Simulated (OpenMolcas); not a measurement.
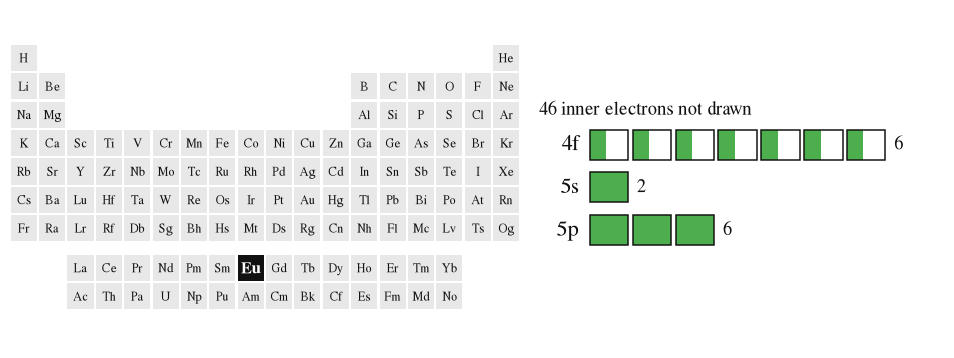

Left, the place of europium in the periodic table; right, the outer shells of the leading configuration of the lowest level: a box for each of the 2l + 1 orbitals, shaded by the share of the shell that is filled, with the electron count at the right.

Run report: Eu³⁺ complex, multiconfigurational calculation (part 1 of 2)

- system: Eu³⁺ with 6 ligands (Cl; octahedron, 2.78 Å), neutralised by 6 outer point charges of +0.5 e, whose field is part of the energies.
- method: state-averaged CASSCF, active space 6 electrons in the shell 4f, basis ANO-RCC-VDZP on the metal and ANO-RCC-VDZP on the ligands, DKH2 scalar Hamiltonian, spin-orbit coupling by RASSI with atomic mean-field integrals (OpenMolcas)

Input file:
```
&GATEWAY
Coord
7

Eu 0.0 0.0 0.0
Cl 2.780000 0.000000 0.000000
Cl 0.000000 2.780000 0.000000
Cl -2.780000 0.000000 0.000000
Cl 0.000000 -2.780000 0.000000
Cl 0.000000 0.000000 2.780000
Cl 0.000000 0.000000 -2.780000
Basis=Eu.ANO-RCC-VDZP,Cl.ANO-RCC-VDZP
Group=XYZ
NoMove
AngMom=0.0 0.0 0.0
AMFI
RICD
XField
3 Angstrom 0
5.180000 0.000000 0.000000 0.500000
0.000000 5.180000 0.000000 0.500000
0.000000 0.000000 5.180000 0.500000
&SEWARD
&RASSCF
FileOrb=start.orb
Symmetry=1
Spin=7
nActEl=6 0 0
Inactive=42 39
Ras2=0 7
CIRoot=7 7 1
SDav=7
CIMx=300
Iter=150 100
PrWF=0.3
OrbListing=Nothing
MaxOrb=0
LevShft=1.0
>>> COPY $Project.JobIph JOB001
&RASSCF
FileOrb=start.orb
Symmetry=1
Spin=5
nActEl=6 0 0
Inactive=42 39
Ras2=0 7
CIRoot=140 140 1
SDav=140
CIMx=300
Iter=150 100
PrWF=0.3
OrbListing=Nothing
MaxOrb=0
CIOnly
LevShft=1.0
>>> COPY $Project.JobIph JOB002
&RASSCF
FileOrb=start.orb
Symmetry=1
Spin=3
nActEl=6 0 0
Inactive=42 39
Ras2=0 7
CIRoot=162 162 1
SDav=588
CIMx=300
Iter=150 100
PrWF=0.3
OrbListing=Nothing
MaxOrb=0
CIOnly
LevShft=1.0
>>> COPY $Project.JobIph JOB003
&RASSI
NrOfJobIphs=3 7 77 3
1 2 3 4 5 6 7
1 2 3 4 5 6 7 8 9 10 11 12 13 14 15 16 17 18 19 20 21 22 23 24 25 26 27
28 29 30 31 32 33 34 35 36 37 38 39 40 41 42 43 44 45 46 47 48 49 50 51
52 53 54 55 56 57 58 59 60 61 62 63 64 65 66 67 68 69 70 71 72 73 74 75
76 77
1 2 3
IphNames
JOB001
JOB002
JOB003
EJob
SpinOrbit
DIPRint=1.0
SOCoupling=1000.0
Subsets=2
Property=9
'ANGMOM' 1 'ANGMOM' 2 'ANGMOM' 3 'MLTPL  1' 1 'MLTPL  1' 2 'MLTPL  1' 3
'AMFI' 1 'AMFI' 2 'AMFI' 3
SOProperty=3
'ANGMOM' 1 'ANGMOM' 2 'ANGMOM' 3
```

The file start.orb holds starting orbitals from an earlier step. A driver script formed the levels outside the program, from RASSI's spin-orbit matrix and the active-space energies, averaged over the components of each term or state.

Run as:
```bash
OMP_NUM_THREADS=1 MOLCAS_MEM=2457 MOLCAS_PROJECT=a pymolcas a.inp > a.log  # once for each step of the input, in one work folder
```

Output (extracts):
```
--- SEWARD ---
Basis set label: EU.ANO-RCC...7S6P4D2F1G.

      Electronic valence basis set:
      ------------------
      Associated Effective Charge  63.000000 au
      Associated Actual Charge     63.000000 au
      Nuclear Model: Point charge

      Shell  nPrim  nBasis  Cartesian Spherical Contaminant
         s      25       7        X
         p      22       6        X
         d      15       4                 X
         f      11       2                 X
         g       4       1                 X
                  Relativistic Douglas-Kroll-Hess integrals:
                    - DKH order of Hamiltonian: 2
                    - DKH order of Properties : 0
                  Atomic mean-field integrals
--- RASSCF ---
Wave function specifications:
      -----------------------------

      Number of closed shell electrons         162
      Number of electrons in active shells       6
      Max number of holes in RAS1 space          0
      Max nr of electrons in RAS3 space          0
      Number of inactive orbitals               81
      Number of active orbitals                  7
      Number of secondary orbitals              88
      Spin quantum number                      3.0
      State symmetry                             1
Orbital specifications:
      -----------------------

      Symmetry species                           1   2
                                                ag  au
      Frozen orbitals                            0   0
      Inactive orbitals                         42  39
      Active orbitals                            0   7
      RAS1 orbitals                              0   0
      RAS2 orbitals                              0   7
      RAS3 orbitals                              0   0
      Secondary orbitals                        48  40
      Deleted orbitals                           0   0
      Number of basis functions                 90  86
      Number of CSFs                             7
      Number of root(s) required                 7
      Iter CI   SX   CI       RASSCF       Energy    max ROT     max BLB   max BLB  Level Ln srch  Step   QN
          iter iter root      energy       change     param      element    value   shift minimum  type update
 Nr of preliminary CI iterations:   1
      Total energies have been shifted. Add               -13000.00 au
        1   1    9    0  -601.30159484    0.00E+00   5.47E-02   10  57 2 -2.60E-01*  1.20   0.00    SX    NO
        2   1   10    0  -601.69809865   -3.97E-01* -4.30E-02   42  45 1  1.27E-01*  0.77   0.00    SX    NO
        3   1   10    0  -601.79974360   -1.02E-01* -2.57E-02   42  45 1  7.43E-02*  0.76   0.00    SX    NO
        4   1    9    0  -601.82043939   -2.07E-02*  1.46E-02   42  45 1  4.07E-02*  0.70   0.00    SX    NO
        5   1    9    0  -601.82642249   -5.98E-03*  1.34E-02   42  45 1  2.36E-02*  0.70   1.98    LS   YES
        6   1    9    0  -601.82837432   -1.95E-03*  6.63E-03    8  58 2  1.62E-02*  0.70   1.07    QN   YES
        7   1    9    0  -601.82927815   -9.04E-04*  1.27E-03   12  56 2 -5.29E-03*  0.67   0.94    QN   YES
        8   1    8    0  -601.82943280   -1.55E-04*  5.77E-04   17  54 2 -1.57E-03*  0.68   1.46    LS   YES
        9   1    8    0  -601.82944959   -1.68E-05*  3.79E-04   15  60 2 -1.20E-03*  0.68   1.00    QN   YES
       10   1    7    0  -601.82946085   -1.13E-05*  2.53E-04   20  57 1 -4.81E-04*  0.68   1.67    LS   YES
       11   1    7    0  -601.82946300   -2.15E-06*  1.42E-04   20  57 1 -2.94E-04*  0.68   1.00    QN   YES
       12   1    7    0  -601.82946420   -1.21E-06*  1.15E-04   42  45 1 -1.82E-04*  0.68   1.81    LS   YES
       13   1    6    0  -601.82946450   -2.95E-07*  5.46E-05   14  62 1  1.60E-04*  0.68   0.98    QN   YES
       14   1    6    0  -601.82946468   -1.77E-07*  3.25E-05   42  45 1 -4.80E-05   0.68   1.60    LS   YES
       15   1    6    0  -601.82946470   -2.67E-08* -1.14E-05    9  59 2 -4.64E-05   0.68   0.98    QN   YES
       16   1    5    0  -601.82946472   -1.31E-08*  1.43E-05   21  56 2 -1.65E-05   0.68   1.85    QN   YES
       17   1    5    0  -601.82946472   -4.70E-09  -2.78E-06    9  59 2  5.63E-06   0.68   1.11    QN   YES
      Convergence after 17 iterations
       18   1    5    0  -601.82946472   -3.55E-10  -2.78E-06    9  59 2  2.59E-06   0.68   1.11    QN   YES
      Natural orbitals and occupation numbers for root  1
      sym 2:   1.000000   1.000000   1.000000   1.000000   1.000000   1.000000   0.000000
      Natural orbitals and occupation numbers for root  2
      sym 2:  -0.000000   1.000000   1.000000   1.000000   1.000000   1.000000   1.000000
      Natural orbitals and occupation numbers for root  3
      sym 2:   1.000000   1.000000   1.000000   0.000000   1.000000   1.000000   1.000000
::    RASSCF root number  1 Total energy: -13601.83001450
::    RASSCF root number  2 Total energy: -13601.83001450
::    RASSCF root number  3 Total energy: -13601.83001450
::    RASSCF root number  4 Total energy: -13601.82927166
::    RASSCF root number  5 Total energy: -13601.82897930
::    RASSCF root number  6 Total energy: -13601.82897930
::    RASSCF root number  7 Total energy: -13601.82897930
--- RASSCF ---
Wave function specifications:
      -----------------------------

      Number of closed shell electrons         162
      Number of electrons in active shells       6
      Max number of holes in RAS1 space          0
      Max nr of electrons in RAS3 space          0
      Number of inactive orbitals               81
      Number of active orbitals                  7
      Number of secondary orbitals              88
      Spin quantum number                      2.0
      State symmetry                             1
Orbital specifications:
      -----------------------

      Symmetry species                           1   2
                                                ag  au
      Frozen orbitals                            0   0
      Inactive orbitals                         42  39
      Active orbitals                            0   7
      RAS1 orbitals                              0   0
      RAS2 orbitals                              0   7
      RAS3 orbitals                              0   0
      Secondary orbitals                        48  40
      Deleted orbitals                           0   0
      Number of basis functions                 90  86
      Number of CSFs                           140
      Number of root(s) required               140
      Iter CI   SX   CI       RASSCF       Energy    max ROT     max BLB   max BLB  Level Ln srch  Step   QN
          iter iter root      energy       change     param      element    value   shift minimum  type update
 Nr of preliminary CI iterations:   1
        1   1    0    0-13601.60696589    0.00E+00   0.00E+00   45  52 2 -1.83E-02*  0.00   0.00    SX    NO
      Natural orbitals and occupation numbers for root  1
      sym 2:   0.918200   0.873334   0.770816   0.770784   0.833792   0.916680   0.916395
      Natural orbitals and occupation numbers for root  2
      sym 2:   0.916768   0.873418   0.770741   0.770871   0.833739   0.915801   0.918663
      Natural orbitals and occupation numbers for root  3
      sym 2:   0.770738   0.873402   0.916671   0.918603   0.915965   0.833750   0.770871
::    RASSCF root number  1 Total energy: -13601.71939306
::    RASSCF root number  2 Total energy: -13601.71939306
::    RASSCF root number  3 Total energy: -13601.71939306
::    RASSCF root number  4 Total energy: -13601.71912499
::    RASSCF root number  5 Total energy: -13601.71912499
::    RASSCF root number  6 Total energy: -13601.70394596
::    RASSCF root number  7 Total energy: -13601.70394596
::    RASSCF root number  8 Total energy: -13601.70394596
::    RASSCF root number  9 Total energy: -13601.70389758
::    RASSCF root number 10 Total energy: -13601.70389758
::    RASSCF root number 11 Total energy: -13601.70378309
::    RASSCF root number 12 Total energy: -13601.70378309
::    RASSCF root number 13 Total energy: -13601.70378309
::    RASSCF root number 14 Total energy: -13601.70326666
::    RASSCF root number 15 Total energy: -13601.70326666
::    RASSCF root number 16 Total energy: -13601.70326666
::    RASSCF root number 17 Total energy: -13601.70293597
::    RASSCF root number 18 Total energy: -13601.70293597
::    RASSCF root number 19 Total energy: -13601.70287717
::    RASSCF root number 20 Total energy: -13601.70287717
::    RASSCF root number 21 Total energy: -13601.70287717
::    RASSCF root number 22 Total energy: -13601.70279722
::    RASSCF root number 23 Total energy: -13601.69778826
::    RASSCF root number 24 Total energy: -13601.69778826
::    RASSCF root number 25 Total energy: -13601.69778826
::    RASSCF root number 26 Total energy: -13601.69778620
::    RASSCF root number 27 Total energy: -13601.69777569
::    RASSCF root number 28 Total energy: -13601.69777569
::    RASSCF root number 29 Total energy: -13601.69726174
::    RASSCF root number 30 Total energy: -13601.69726174
--- RASSCF ---
Wave function specifications:
      -----------------------------

      Number of closed shell electrons         162
      Number of electrons in active shells       6
      Max number of holes in RAS1 space          0
      Max nr of electrons in RAS3 space          0
      Number of inactive orbitals               81
      Number of active orbitals                  7
      Number of secondary orbitals              88
      Spin quantum number                      1.0
      State symmetry                             1
Orbital specifications:
      -----------------------

      Symmetry species                           1   2
                                                ag  au
      Frozen orbitals                            0   0
      Inactive orbitals                         42  39
      Active orbitals                            0   7
      RAS1 orbitals                              0   0
      RAS2 orbitals                              0   7
      RAS3 orbitals                              0   0
      Secondary orbitals                        48  40
      Deleted orbitals                           0   0
      Number of basis functions                 90  86
      Number of CSFs                           588
      Number of root(s) required               162
      Iter CI   SX   CI       RASSCF       Energy    max ROT     max BLB   max BLB  Level Ln srch  Step   QN
          iter iter root      energy       change     param      element    value   shift minimum  type update
 Nr of preliminary CI iterations:   1
        1   1    0    0-13601.59944362    0.00E+00   0.00E+00   45  52 2 -1.97E-02*  0.00   0.00    SX    NO
      Natural orbitals and occupation numbers for root  1
      sym 2:   0.890701   0.818333   0.837522   0.832957   0.891698   0.893854   0.834935
      Natural orbitals and occupation numbers for root  2
      sym 2:   0.893866   0.818353   0.832957   0.834946   0.890766   0.891623   0.837489
      Natural orbitals and occupation numbers for root  3
      sym 2:   0.890576   0.817709   0.834887   0.838156   0.894107   0.891524   0.833041
::    RASSCF root number  1 Total energy: -13601.62623540
::    RASSCF root number  2 Total energy: -13601.62623540
::    RASSCF root number  3 Total energy: -13601.62623540
::    RASSCF root number  4 Total energy: -13601.62112693
::    RASSCF root number  5 Total energy: -13601.62108232
::    RASSCF root number  6 Total energy: -13601.62108232
::    RASSCF root number  7 Total energy: -13601.62108232
::    RASSCF root number  8 Total energy: -13601.62106376
::    RASSCF root number  9 Total energy: -13601.62106376
::    RASSCF root number 10 Total energy: -13601.62106376
::    RASSCF root number 11 Total energy: -13601.62098682
::    RASSCF root number 12 Total energy: -13601.62098682
::    RASSCF root number 13 Total energy: -13601.62095713
::    RASSCF root number 14 Total energy: -13601.62095713
::    RASSCF root number 15 Total energy: -13601.62095713
::    RASSCF root number 16 Total energy: -13601.62080205
::    RASSCF root number 17 Total energy: -13601.62080205
::    RASSCF root number 18 Total energy: -13601.62080205
::    RASSCF root number 19 Total energy: -13601.62043307
::    RASSCF root number 20 Total energy: -13601.62043307
::    RASSCF root number 21 Total energy: -13601.62043307
::    RASSCF root number 22 Total energy: -13601.62040547
::    RASSCF root number 23 Total energy: -13601.62040547
::    RASSCF root number 24 Total energy: -13601.62038241
::    RASSCF root number 25 Total energy: -13601.62038241
::    RASSCF root number 26 Total energy: -13601.62038241
::    RASSCF root number 27 Total energy: -13601.61672677
::    RASSCF root number 28 Total energy: -13601.61672677
::    RASSCF root number 29 Total energy: -13601.61672677
::    RASSCF root number 30 Total energy: -13601.61665251
```

(Continued in part 2.) Outcome of the run: converged.

Run time: the OpenMolcas run behind this (7 atoms in its input) needed 96 s (wall time) on one thread of Arm Neoverse V2. The host was shared with other jobs.
